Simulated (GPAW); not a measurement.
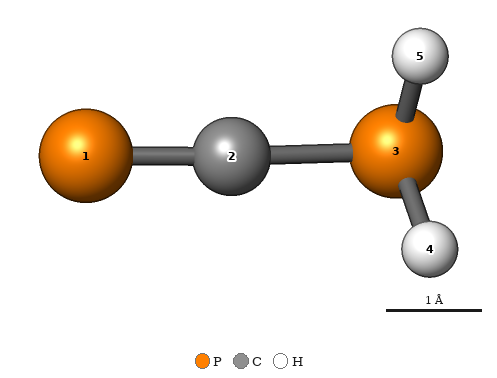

Figure 1. The input geometry (ball-and-stick view, seen on its broad side; atoms are numbered from 1 in the order of the input). Bond lengths as drawn: C–P 1.55 to 1.78 Å and H–P 1.34 to 1.45 Å.

## Geometry relaxation of CH2P2 (part 1 of 5)

System: CH2P2, SMILES P#CP.
Method: revPBE/real-space grid, RKS, scalar-relativistic datasets (GPAW 26.7.0).

The atoms were displaced at random from an optimised geometry.

## The input (relax.py)
```python
from ase import Atoms
from ase.io import write
from ase.optimize import FIRE2
from gpaw import GPAW
from gpaw.utilities.adjust_cell import adjust_cell

# Set up the molecule
atoms = Atoms(['P', 'C', 'P', 'H', 'H'],
    positions=[[ -0.191110,  -1.511424,   1.836871],
               [ -0.215851,  -0.446287,   0.715981],
               [ -0.331048,   0.895636,  -0.449049],
               [ -0.333289,   0.011974,  -1.602243],
               [  0.991815,   1.082752,  -0.485689]])
adjust_cell(atoms, 4.5, h=0.22)

# Ground state
calculator = GPAW(mode='fd', h=0.22, xc='revPBE', maxiter=120, symmetry='off', txt='-')
atoms.calc = calculator

opt = FIRE2(atoms, trajectory='ch2p2.traj')
converged = opt.run(fmax=0.05, steps=100)
print('Converged:', converged)
print(f'Final energy = {atoms.get_potential_energy():.5f} eV')
print(f'r(H4-P2): {atoms.get_distance(4, 2):.4f} Ang')
print(f'r(H3-P2) = {atoms.get_distance(3, 2):.4f} Ang')
write('relaxed.xyz', atoms)
```

Run as:
```bash
python3 -u relax.py | tee relax.out
```

## The program's output
```
__  _  _
 | _ |_)|_||  |
 |__||  | ||/\| - 26.7.0

units:  Angstrom and eV
cores:  1
OpenMP: False

Versions:
  Python: 3.12.14
  ASE:    3.29.0
  Numpy:  2.5.5
  Scipy:  1.18.1
  Libxc:  7.0.0

        _gpaw.cpython-312-aarch64-linux-gnu.so

Input parameters:
  mode=FD(),
  h=0.22,
  maxiter=120,
  symmetry=Symmetry(point_group=False, time_reversal=False),
  xc=XC(name='revPBE')

Diagonalizing LCAO Hamiltonian
Converting LCAO to fd mode
         .-------------------------.
        /|                         |
       / |                         |
      /  |                         |
     /   |                         |
    /    |                         |
   /     |                         |
  /      |                         |
 *       |                         |
 |       |                         |
 |       |                         |
 |       |      PC                 |
 |       |       P  H              |
 |       |                         |
 |       |       H                 |
 |       |                         |
 |       .-------------------------.
 |      /                         /
 |     /                         /
 |    /                         /
 |   /                         /
 |  /                         /
 | /                         /
 |/                         /
 *-------------------------*

Atoms  # Å, Bohr magnetons
|   | symbol |        x |        y |        z |    initial magnetic moments |
|---|--------|----------|----------|----------|-----------------------------|
| 0 |      P | 4.759627 | 4.862912 | 8.319557 | ( 0.0000,  0.0000,  0.0000) |
| 1 |      C | 4.734886 | 5.928049 | 7.198667 | ( 0.0000,  0.0000,  0.0000) |
| 2 |      P | 4.619689 | 7.269972 | 6.033637 | ( 0.0000,  0.0000,  0.0000) |
| 3 |      H | 4.617448 | 6.386310 | 4.880443 | ( 0.0000,  0.0000,  0.0000) |
| 4 |      H | 5.942552 | 7.457088 | 5.996997 | ( 0.0000,  0.0000,  0.0000) |

Unit cell  # Å
| periodic |         x |         y |         z |   lengths |    angles |
|----------|-----------|-----------|-----------|-----------|-----------|
|       no | 10.560000 |  0.000000 |  0.000000 | 10.560000 | 90.000000 |
|       no |  0.000000 | 12.320000 |  0.000000 | 12.320000 | 90.000000 |
|       no |  0.000000 |  0.000000 | 13.200000 | 13.200000 | 90.000000 |

Number of symmetries: 1
Symmetry operations  # r_c * U_cc + t_c -> r_c
|   | kind |            matrix            |
|---|------|------------------------------|
| 0 |  E   |  1, 0, 0,  0, 1, 0,  0, 0, 1 |

BZ-sampling:
  Number of BZ points: 1
  Number of IBZ points: 1

  Monkhorst-Pack size: [1, 1, 1]
  Monkhorst-Pack shift: [0, 0, 0]

K-points  # in reciprocal-cell coordinates
|   |                                coordinates |     weight |
|---|--------------------------------------------|------------|
| 0 | (  0.00000000,   0.00000000,   0.00000000) | 1.00000000 |

Uniform wave function grid shape: (np.int64(47), np.int64(55), np.int64(59))
Spin-components: 1 (collinear spins)
Bands:           14
Projectors:      21
Spin-degeneracy: 2
Datatype:        float64

  Storage: CPU
  Wave functions: 17_081_680 bytes (17_081_680 per core)

Parallelization:
  kpt:    1
  domain: 1
  band:   1

Density:
  Valence electrons: 16.0
  Components: 1
  Grid points: [48 56 60]
  Charge: 0.0  # |e|

Potential:
  Grid points: [48 56 60]

species:
  P:
    name:    Phosphorus
    Z:       15.0
    valence: 5
    core:    10
    charge:  0.0  # [|e|]
    file:    P.revPBE.gz
    compensation charges:
      type: gauss
      rc: 0.30  # [Å]
      lmax: 2
    cutoffs:
      filter: 1.69  # [Å]
      core: 1.81  # [Å]
    projectors
    | kind |    occ | energy [eV] | rcut [Å] |
    |------|--------|-------------|----------|
    |   3s |  2.000 |     -13.940 |    0.953 |
    |   3p |  3.000 |      -5.481 |    0.953 |
    |    s |        |      13.271 |    0.953 |
    |    p |        |      21.731 |    0.953 |
    |    d |        |       0.000 |    0.953 |

    Using partial waves for P as LCAO basis

  C:
    name:    Carbon
    Z:       6.0
    valence: 4
    core:    2
    charge:  0.0  # [|e|]
    file:    C.revPBE.gz
    compensation charges:
      type: gauss
      rc: 0.20  # [Å]
      lmax: 2
    cutoffs:
      filter: 1.14  # [Å]
      core: 1.14  # [Å]
    projectors
    | kind |    occ | energy [eV] | rcut [Å] |
    |------|--------|-------------|----------|
    |   2s |  2.000 |     -13.783 |    0.635 |
    |   2p |  2.000 |      -5.237 |    0.635 |
    |    s |        |      13.429 |    0.635 |
    |    p |        |      21.974 |    0.635 |
    |    d |        |       0.000 |    0.635 |

    Using partial waves for C as LCAO basis

  H:
    name:    Hydrogen
    Z:       1.0
    valence: 1
    core:    0
    charge:  0.0  # [|e|]
    file:    H.revPBE.gz
    compensation charges:
      type: gauss
      rc: 0.15  # [Å]
      lmax: 2
    cutoffs:
      filter: 0.85  # [Å]
      core: 0.53  # [Å]
    projectors
    | kind |    occ | energy [eV] | rcut [Å] |
    |------|--------|-------------|----------|
    |   1s |  1.000 |      -6.547 |    0.476 |
    |    s |        |      20.664 |    0.476 |
    |    p |        |       0.000 |    0.476 |

    Using partial waves for H as LCAO basis

Reference energy: -19665.316673  # eV

eigensolver:
  PPCG
  Converge bands: occupied
  niter=2

density mixing:
  MSR1-Mixer
  Pratt-step length: 0.05
  Maximum mixing coefficient: 0.75
  Old densities: 10
  SVD Regularization: 0.005
  Good broyden scale: 1.0
  Trust region scale: 1.0
  Backstep threshold: 4.0
  History deletion threshold: 6.0
  Fourier metric: weight=20.0, sigma=0.015

occupation numbers:
  # Zero width

FastPoissonSolver using
    Stencil: 6*3+1=19 point O(h^6) finite-difference Laplacian
    FFT axes: []
    FST axes: [np.int64(0), np.int64(1), np.int64(2)]

xc functional:
  name: revPBE with 2 nearest neighbor stencil
interpolation: tri-quintic # 5. degree polynomial

Initialization done in: 0.978 s

convergence criteria:
- Maximum [total energy] change in last 3 cyles: 0.0005 eV / valence electron
- Maximum integral of absolute [dens]ity change: 0.0001 electrons / valence electron
- Maximum integral of absolute [eigenst]ate change: 4e-08 eV^2 / valence electron
maximum number of iterations: 120

SCF iterations
|iter     |     time |      energy | eigst |  dens |
|---------|----------|-------------|-------|-------|
|iter:   1| 00:00:01 |  -25.826650 | +1.02 |       |
|iter:   2| 00:00:02 |  -25.226488 | -0.02 | -0.64 |
|iter:   3| 00:00:03 |  -23.455554 | +0.09 | -0.70 |
|iter:   4| 00:00:04 |  -23.385630 | -0.51 | -1.16 |
|iter:   5| 00:00:04 |  -23.357085 | -1.07 | -1.42 |
|iter:   6| 00:00:05 |  -23.354110 | -1.79 | -1.91 |
|iter:   7| 00:00:06 |  -23.354324c| -2.71 | -2.43 |
|iter:   8| 00:00:06 |  -23.354363c| -3.54 | -2.92 |
|iter:   9| 00:00:07 |  -23.354370c| -4.26 | -3.38 |
|iter:  10| 00:00:08 |  -23.354371c| -4.99 | -4.08c|
|iter:  11| 00:00:09 |  -23.354371c| -5.63 | -4.46c|
|iter:  12| 00:00:09 |  -23.354371c| -6.26 | -4.92c|
|iter:  13| 00:00:10 |  -23.354371c| -6.91 | -5.28c|
|iter:  14| 00:00:11 |  -23.354371c| -7.56c| -5.69c|

Converged in 14 steps
SCF loop duration: 9.581 s (0.684 s/step)
Energy contributions relative to reference atoms: (reference = -19665.316673)

Energy contributions:
  Kinetic:          31.561144
  Coulomb:         -33.677572
  Zero:              0.125237
  External:          0.000000
  Xc:              -21.363180
  Entropy:           0.000000
  Spinorbit:         0.000000
  ----------------------------
  Free energy:     -23.354371
  Extrapolated:    -23.354371

dipole moment: (0.096248, 0.072500, -0.157554)  # |e|*Ang

Fermi level: -4.379
Eigenvalues  # (at kpt = [0.000, 0.000, 0.000])
| band index |      eig [eV] | occ [0-2] |
|------------|---------------|-----------|
|          0 |       -18.321 |     2.000 |
|          1 |       -16.186 |     2.000 |
|          2 |       -11.490 |     2.000 |
|          3 |       -10.173 |     2.000 |
|          4 |        -8.677 |     2.000 |
|          5 |        -7.848 |     2.000 |
|          6 |        -6.836 |     2.000 |
|          7 |        -6.212 |     2.000 |
|          8 |        -2.546 |     0.000 |
|          9 |        -2.265 |     0.000 |
|         10 |        -0.752 |     0.000 |
|         11 |        -0.481 |     0.000 |
|         12 |        -0.112 |     0.000 |
|         13 |         0.784 |     0.000 |

Gap: 3.665 eV
Transition (v -> c):
  (s=0, k=0, n=7, [0.00, 0.00, 0.00]) -> (s=0, k=0, n=8, [0.00, 0.00, 0.00])
No difference between direct/indirect transitions
vacuum-level: 0.000  # V

Forces  # eV/Ang
|        x |        y |        z |
|----------|----------|----------|
| -0.00911 | -0.78122 |  0.78788 |  # P    0
| -0.11095 |  0.80640 | -0.39623 |  # C    1
| -2.19428 | -0.84708 | -0.19548 |  # P    2
| -0.02536 |  0.37837 |  0.16863 |  # H    3
|  2.37195 |  0.45485 | -0.18406 |  # H    4

Force computation time: 0.032  # s
       Step     Time          Energy          fmax
FIRE2:    0 00:00:11      -23.354371        2.422171
         .-------------------------.
        /|                         |
       / |                         |
      /  |                         |
     /   |                         |
    /    |                         |
   /     |                         |
  /      |                         |
 *       |                         |
 |       |                         |
 |       |                         |
 |       |      PC                 |
 |       |       P   H             |
 |       |                         |
 |       |       H                 |
 |       |                         |
 |       .-------------------------.
 |      /                         /
 |     /                         /
 |    /                         /
 |   /                         /
 |  /                         /
 | /                         /
 |/                         /
 *-------------------------*

Atoms  # Å, Bohr magnetons
|   | symbol |        x |        y |        z |    initial magnetic moments |
|---|--------|----------|----------|----------|-----------------------------|
| 0 |      P | 4.759536 | 4.855100 | 8.327436 | ( 0.0000,  0.0000,  0.0000) |
| 1 |      C | 4.733776 | 5.936113 | 7.194705 | ( 0.0000,  0.0000,  0.0000) |
| 2 |      P | 4.597746 | 7.261501 | 6.031682 | ( 0.0000,  0.0000,  0.0000) |
| 3 |      H | 4.617194 | 6.390094 | 4.882129 | ( 0.0000,  0.0000,  0.0000) |
| 4 |      H | 5.966271 | 7.461637 | 5.995156 | ( 0.0000,  0.0000,  0.0000) |

Unit cell  # Å
| periodic |         x |         y |         z |   lengths |    angles |
|----------|-----------|-----------|-----------|-----------|-----------|
|       no | 10.560000 |  0.000000 |  0.000000 | 10.560000 | 90.000000 |
|       no |  0.000000 | 12.320000 |  0.000000 | 12.320000 | 90.000000 |
|       no |  0.000000 |  0.000000 | 13.200000 | 13.200000 | 90.000000 |

Initialization done in: 0.359 s

convergence criteria:
- Maximum [total energy] change in last 3 cyles: 0.0005 eV / valence electron
- Maximum integral of absolute [dens]ity change: 0.0001 electrons / valence electron
- Maximum integral of absolute [eigenst]ate change: 4e-08 eV^2 / valence electron
maximum number of iterations: 120

SCF iterations
|iter     |     time |      energy | eigst |  dens |
|---------|----------|-------------|-------|-------|
|iter:   1| 00:00:11 |  -24.885129 | -1.34 |       |
|iter:   2| 00:00:12 |  -24.811421 | -2.37 | -1.85 |
|iter:   3| 00:00:13 |  -24.485065 | -2.34 | -1.93 |
|iter:   4| 00:00:14 |  -23.971379 | -2.44 | -2.23 |
|iter:   5| 00:00:14 |  -23.691464 | -2.94 | -2.48 |
|iter:   6| 00:00:15 |  -23.463143 | -3.86 | -2.87 |
|iter:   7| 00:00:16 |  -23.449555 | -5.02 | -3.62 |
|iter:   8| 00:00:16 |  -23.446692 | -5.65 | -3.90 |
|iter:   9| 00:00:17 |  -23.446201c| -6.61 | -4.61c|
|iter:  10| 00:00:18 |  -23.446344c| -7.37 | -4.94c|
|iter:  11| 00:00:18 |  -23.446326c| -7.78c| -5.42c|

Converged in 11 steps
SCF loop duration: 7.190 s (0.654 s/step)
Energy contributions relative to reference atoms: (reference = -19665.316673)

Energy contributions:
  Kinetic:          28.454208
  Coulomb:         -31.226275
  Zero:              0.127650
  External:          0.000000
  Xc:              -20.801908
  Entropy:           0.000000
  Spinorbit:         0.000000
  ----------------------------
  Free energy:     -23.446326
  Extrapolated:    -23.446326

dipole moment: (0.084668, 0.070984, -0.162821)  # |e|*Ang

Fermi level: -4.404
Eigenvalues  # (at kpt = [0.000, 0.000, 0.000])
| band index |      eig [eV] | occ [0-2] |
|------------|---------------|-----------|
|          0 |       -18.304 |     2.000 |
|          1 |       -16.100 |     2.000 |
|          2 |       -11.496 |     2.000 |
|          3 |       -10.122 |     2.000 |
|          4 |        -8.706 |     2.000 |
|          5 |        -7.865 |     2.000 |
|          6 |        -6.781 |     2.000 |
|          7 |        -6.186 |     2.000 |
|          8 |        -2.622 |     0.000 |
|          9 |        -2.337 |     0.000 |
|         10 |        -0.749 |     0.000 |
|         11 |        -0.461 |     0.000 |
|         12 |        -0.206 |     0.000 |
|         13 |         0.578 |     0.000 |

Gap: 3.563 eV
Transition (v -> c):
  (s=0, k=0, n=7, [0.00, 0.00, 0.00]) -> (s=0, k=0, n=8, [0.00, 0.00, 0.00])
No difference between direct/indirect transitions
vacuum-level: 0.000  # V

Forces  # eV/Ang
|        x |        y |        z |
|----------|----------|----------|
| -0.01573 | -0.03612 |  0.02823 |  # P    0
| -0.11635 | -0.18550 |  0.50165 |  # C    1
| -0.85664 | -0.36633 | -0.21519 |  # P    2
| -0.05629 |  0.24536 |  0.03227 |  # H    3
|  1.14991 |  0.31854 | -0.14400 |  # H    4

Force computation time: 0.032  # s
FIRE2:    1 00:00:18      -23.446326        1.201876
         .-------------------------.
        /|                         |
       / |                         |
      /  |                         |
     /   |                         |
    /    |                         |
   /     |                         |
  /      |                         |
 *       |                         |
 |       |                         |
 |       |                         |
 |       |      PC                 |
 |       |       P   H             |
 |       |                         |
 |       |       H                 |
 |       |                         |
 |       .-------------------------.
 |      /                         /
 |     /                         /
 |    /                         /
 |   /                         /
 |  /                         /
 | /                         /
 |/                         /
 *-------------------------*

Atoms  # Å, Bohr magnetons
|   | symbol |        x |        y |        z |    initial magnetic moments |
|---|--------|----------|----------|----------|-----------------------------|
| 0 |      P | 4.759227 | 4.848689 | 8.333776 | ( 0.0000,  0.0000,  0.0000) |
| 1 |      C | 4.731169 | 5.939330 | 7.199390 | ( 0.0000,  0.0000,  0.0000) |
| 2 |      P | 4.568214 | 7.249557 | 6.026932 | ( 0.0000,  0.0000,  0.0000) |
| 3 |      H | 4.616145 | 6.396677 | 4.883887 | ( 0.0000,  0.0000,  0.0000) |
| 4 |      H | 6.001612 | 7.469910 | 5.991578 | ( 0.0000,  0.0000,  0.0000) |
```

Run time: the GPAW run behind this (5 atoms in its input) took 2.6 min of wall time on one thread of Arm Neoverse V2. The host was shared with other jobs, which can slow a run.
